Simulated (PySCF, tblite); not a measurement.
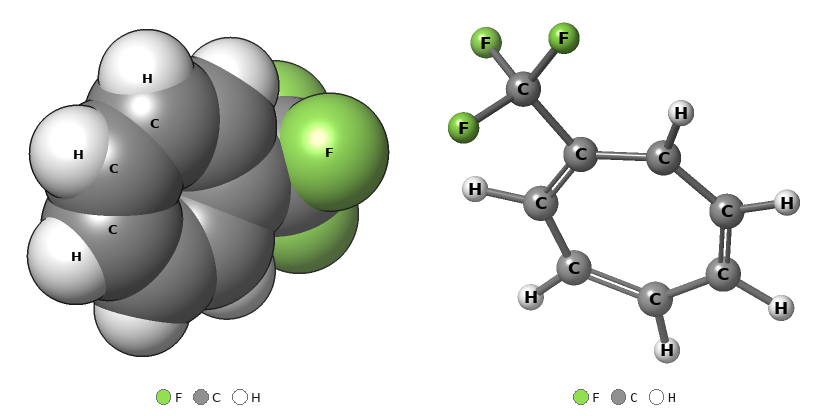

Two views of one molecule.

State: charge +1, singlet. Computed geometry: GFN2-xTB optimisation. A GFN2-xTB frequency run at this geometry shows a minimum.

Identify the structure.

Formula C₈H₆F₃⁺. As SMILES it reads `FC(F)(F)c1ccccc[cH+]1`. Independent rings (smallest set): 1 of 7 members, 1 of them aromatic. Among its groups: C–F bond. Coordination: 1 C tetrahedral; 7 C trigonal planar.

The parts below concern this one geometry. Atoms keep their numbers from picture to picture.

Geometry

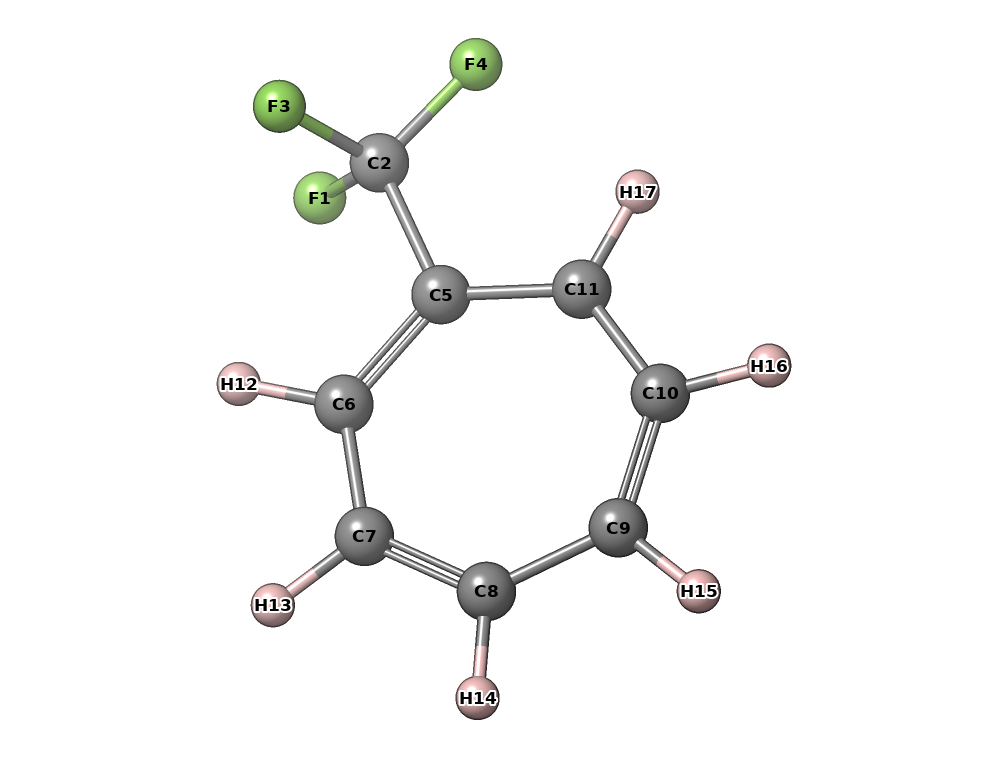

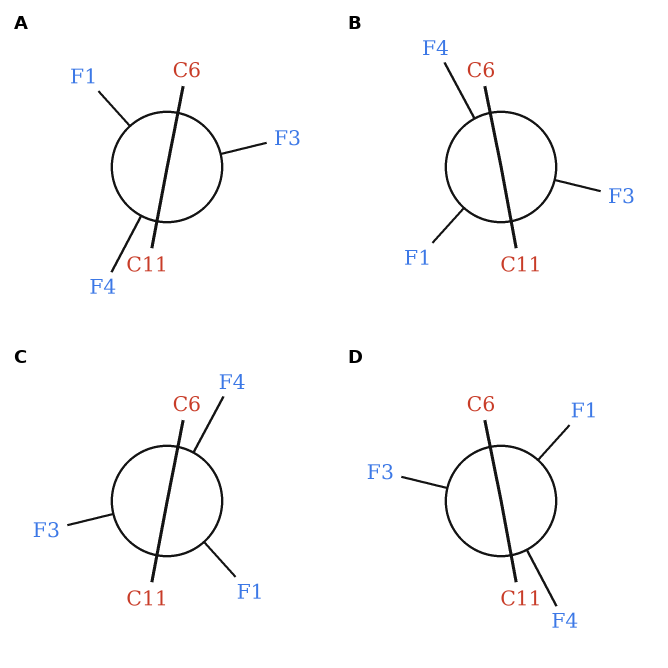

Atoms fade into the background with distance from the viewer. Bonds that would overlap in a projection are set slightly apart. A GFN2-xTB frequency run at this geometry shows a minimum.

Which Newman projection shows the view along C5–C2, with C5 in front?

Answer. A. The torsion angle C6–C5–C2–F1 is −53°, synclinal (gauche).

Electronic properties

A GFN2-xTB frequency run at this geometry shows a minimum. Properties computed with PBE0/pcSseg-1, gas phase (PySCF 2.14.0).

What is the HOMO energy (Kohn–Sham orbital)?

Answer. −14.18 eV.

Give the LUMO energy (Kohn–Sham orbital) at this level.

Answer. −8.24 eV.

Ring current

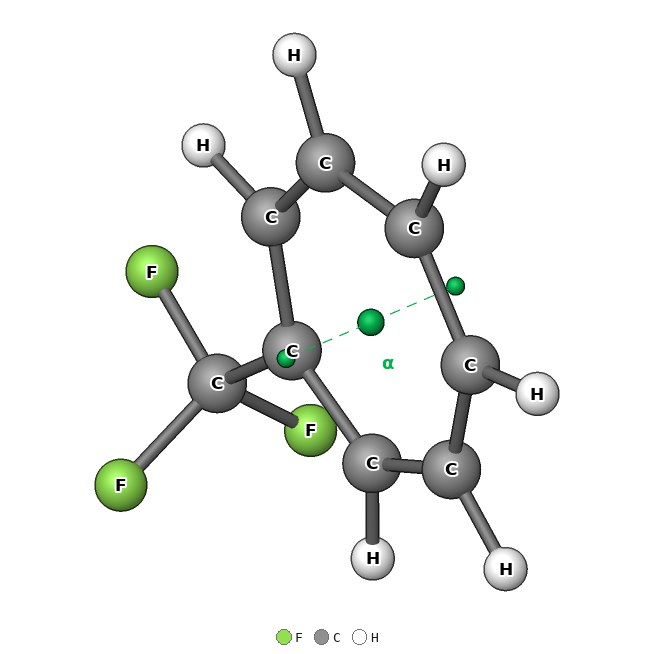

The small points mark where nucleus-independent chemical shifts (NICS) were computed: at the centre of each lettered ring and 1 Å above and below it. A GFN2-xTB frequency run at this geometry shows a minimum. Properties computed with GIAO PBE0/pcSseg-1 NMR shielding, non-relativistic, gas phase (PySCF 2.14.0).

Give NICS(0), NICS(1) and the out-of-plane component NICS(1)zz for each ring (means of the two sides).

```json
{"ring": "α", "members": "C7", "NICS(0)": "−6.2", "NICS(1)": "−10.1", "NICS(1)zz": "−25.7"}
```

Values in ppm.

What do the values say about the ring currents?

Answer. Ring α: diatropic, as in an aromatic ring. NICS is one index among several.

NMR shielding

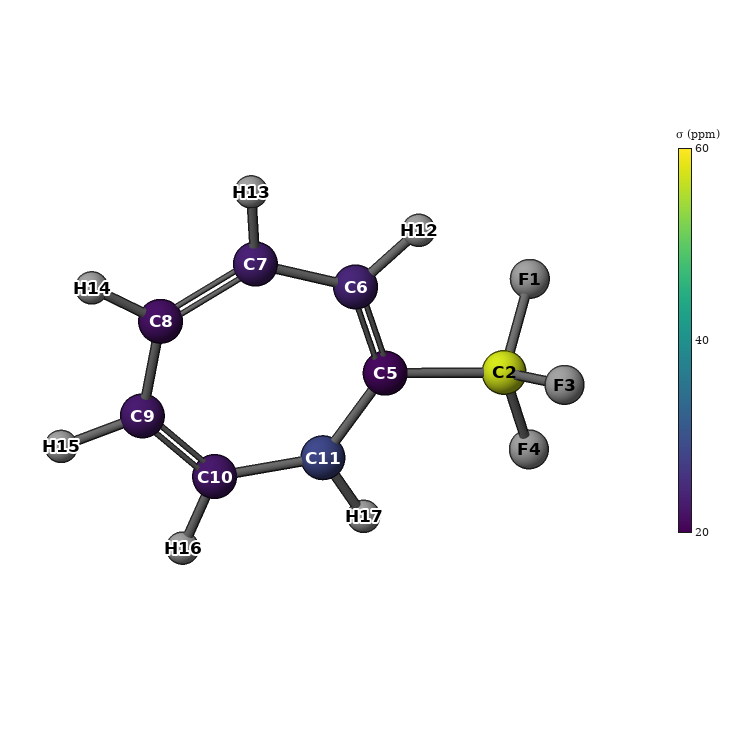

Atoms are coloured by their isotropic NMR shieldings (C only, the others grey). A GFN2-xTB frequency run at this geometry shows a minimum. Properties computed with GIAO PBE0/pcSseg-1 NMR shielding, non-relativistic, gas phase (PySCF 2.14.0).

Which C atom is the most shielded (lowest chemical shift)?

Answer. C2 (57.1 ppm).

Which C atom is the least shielded (highest chemical shift)?

Answer. C5 (21.0 ppm).

How wide is the range of C shifts?

Answer. 36.1 ppm.

List the isotropic NMR shieldings of the C atoms.

| atom | σ (ppm) |
| --- | --- |
| C2 | 57.1 |
| C5 | 21.0 |
| C6 | 24.3 |
| C7 | 23.7 |
| C8 | 22.0 |
| C9 | 22.9 |
| C10 | 22.7 |
| C11 | 28.7 |

Wall times with 17 atoms in the input: PBE0/pcSseg-1 NMR shielding in PySCF, 57 s, on one thread of Arm Neoverse V1. Time covers all that its run computed. The hosts were shared with other jobs.
